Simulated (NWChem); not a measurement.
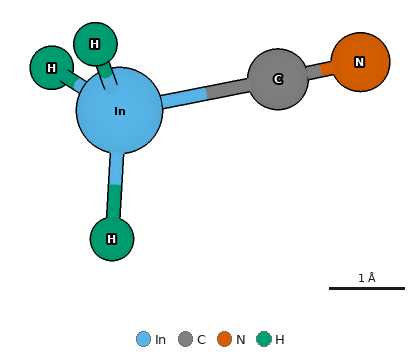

Figure 1. The structure (ball-and-stick view, seen at a tilt). Sticks mark near contacts. Bond lengths as drawn: C–In 2.22 Å, C–N 1.16 Å and H–In 1.74 Å.

Energy and gradient calculation of CH3InN (charge −1)

The run: energy and gradient calculation of CH3InN, charge −1. Method and program: HF/STO-3G, RHF (NWChem 7.3.0).

The geometry comes from this level: GFN1-xTB.

Input file
```
start ch3inn
memory total 2200 mb
charge -1

geometry units angstrom noautosym nocenter noautoz
  In      -0.009600      -0.004360      -0.701830
  C        0.018130       0.016100       1.519490
  N        0.040890       0.017280       2.678670
  H        1.661990      -0.004740      -1.184060
  H       -0.861380       1.439180      -1.171740
  H       -0.850030      -1.463460      -1.140530
end

basis spherical bse
  * library STO-3G
end

scf
  thresh 1e-08
  maxiter 80
  print low
end

task scf gradient
```

Run on 1 thread of AMD EPYC (Zen 5), 16 GiB of memory available, shared host.

Launched with:
```bash
nwchem ch3inn.nw > ch3inn.out
```

Log
```
Northwest Computational Chemistry Package (NWChem) 7.3.0
             --------------------------------------------------------

           Job information
           ---------------

    nwchem branch   = 7.3.0
    use scalapack   = T
    input           = ch3inn.nw
    prefix          = ch3inn.
    data base       = ./ch3inn.db
    status          = startup
    nproc           =        1

           Memory information
           ------------------

    heap     =     72089596 doubles =      550.0 Mbytes
    stack    =     72089601 doubles =      550.0 Mbytes
    global   =    144179200 doubles =     1100.0 Mbytes (distinct from heap & stack)
    total    =    288358397 doubles =     2200.0 Mbytes
    verify   = yes
    hardfail = no

           Directory information
           ---------------------

  0 permanent = .
  0 scratch   = .

                                NWChem Input Module
                                -------------------

 Scaling coordinates for geometry "geometry" by  1.889725989
 (inverse scale =  0.529177249)

                             Geometry "geometry" -> ""
                             -------------------------

 Output coordinates in angstroms (scale by  1.889725989 to convert to a.u.)

  No.       Tag          Charge          X              Y              Z
 ---- ---------------- ---------- -------------- -------------- --------------
    1 In                  49.0000    -0.00960000    -0.00436000    -0.70183000
    2 C                    6.0000     0.01813000     0.01610000     1.51949000
    3 N                    7.0000     0.04089000     0.01728000     2.67867000
    4 H                    1.0000     1.66199000    -0.00474000    -1.18406000
    5 H                    1.0000    -0.86138000     1.43918000    -1.17174000
    6 H                    1.0000    -0.85003000    -1.46346000    -1.14053000

      Atomic Mass
      -----------

      In               114.904100
      C                 12.000000
      N                 14.003070
      H                  1.007825

 Effective nuclear repulsion energy (a.u.)     193.7914588486

            Nuclear Dipole moment (a.u.)
            ----------------------------
        X                 Y               Z
 ---------------- ---------------- ----------------
    -0.2358567006    -0.0474321223   -18.9319741522

            XYZ format geometry
            -------------------
     6
 geometry
 In                   -0.00960000    -0.00436000    -0.70183000
 C                     0.01813000     0.01610000     1.51949000
 N                     0.04089000     0.01728000     2.67867000
 H                     1.66199000    -0.00474000    -1.18406000
 H                    -0.86138000     1.43918000    -1.17174000
 H                    -0.85003000    -1.46346000    -1.14053000

 ==============================================================================
                                internuclear distances
 ------------------------------------------------------------------------------
       center one      |      center two      | atomic units |  angstroms
 ------------------------------------------------------------------------------
    2 C                |   1 In               |     4.19819  |     2.22159
    3 N                |   2 C                |     2.19096  |     1.15940
    4 H                |   1 In               |     3.28767  |     1.73976
    5 H                |   1 In               |     3.28951  |     1.74073
    6 H                |   1 In               |     3.28821  |     1.74004
 ------------------------------------------------------------------------------
                         number of included internuclear distances:          5
 ==============================================================================

 ==============================================================================
                                 internuclear angles
 ------------------------------------------------------------------------------
        center 1       |       center 2       |       center 3       |  degrees
 ------------------------------------------------------------------------------
    2 C                |   1 In               |   4 H                |   105.38
    2 C                |   1 In               |   5 H                |   105.57
    2 C                |   1 In               |   6 H                |   105.42
    4 H                |   1 In               |   5 H                |   113.30
    4 H                |   1 In               |   6 H                |   113.20
    5 H                |   1 In               |   6 H                |   113.02
    1 In               |   2 C                |   3 N                |   179.38
 ------------------------------------------------------------------------------
                            number of included internuclear angles:          7
 ==============================================================================

 Summary of "ao basis" -> "" (spherical)
 ------------------------------------------------------------------------------
       Tag                 Description            Shells   Functions and Types
 ---------------- ------------------------------  ------  ---------------------
 *                           STO-3G                   on all atoms

                      Basis "ao basis" -> "ao basis" (spherical)
                      -----
  [basis functions not shown]

 Summary of "ao basis" -> "ao basis" (spherical)
 ------------------------------------------------------------------------------
       Tag                 Description            Shells   Functions and Types
 ---------------- ------------------------------  ------  ---------------------
 In                          STO-3G                 11       27   5s4p2d
 C                           STO-3G                  3        5   2s1p
 N                           STO-3G                  3        5   2s1p
 H                           STO-3G                  1        1   1s

                                 NWChem SCF Module
                                 -----------------

  ao basis        = "ao basis"
  functions       =    40
  atoms           =     6
  closed shells   =    33
  open shells     =     0
  charge          =  -1.00
  wavefunction    = RHF
  input vectors   = atomic
  output vectors  = ./ch3inn.movecs
  use symmetry    = F
  symmetry adapt  = F

 Forming initial guess at       0.0s

 Starting SCF solution at       0.1s

       Final RHF  results
       ------------------

         Total SCF energy =  -5775.674631983655
      One-electron energy =  -8399.921970573403
      Two-electron energy =   2430.455879741134
 Nuclear repulsion energy =    193.791458848615

        Time for solution =      2.7s

                              NWChem Gradients Module
                              -----------------------

                         RHF ENERGY GRADIENTS

    atom               coordinates                        gradient
                 x          y          z           x          y          z
   1 In     -0.018141  -0.008239  -1.326266    0.000364  -0.000041   0.001980
   2 C       0.034261   0.030425   2.871420   -0.000163   0.000472   0.013064
   3 N       0.077271   0.032654   5.061952    0.000328  -0.000205   0.007167
   4 H       3.140706  -0.008957  -2.237549    0.028347  -0.000060  -0.007674
   5 H      -1.627772   2.719656  -2.214268   -0.014595   0.024490  -0.007560
   6 H      -1.606324  -2.765538  -2.155289   -0.014282  -0.024655  -0.006977

 Task  times  cpu:        3.7s     wall:        3.7s
 Total times  cpu:        3.7s     wall:        3.7s
```

Summary

```json
{"quantity": "outcome", "value": "converged"}
{"quantity": "total energy", "value": "−5775.674632 hartree"}
{"quantity": "basis functions", "value": "40"}
{"quantity": "largest force", "value": "1.517 eV/Å"}
{"quantity": "wall time", "value": "4.2 s"}
{"quantity": "peak memory", "value": "0.1 GiB"}
```
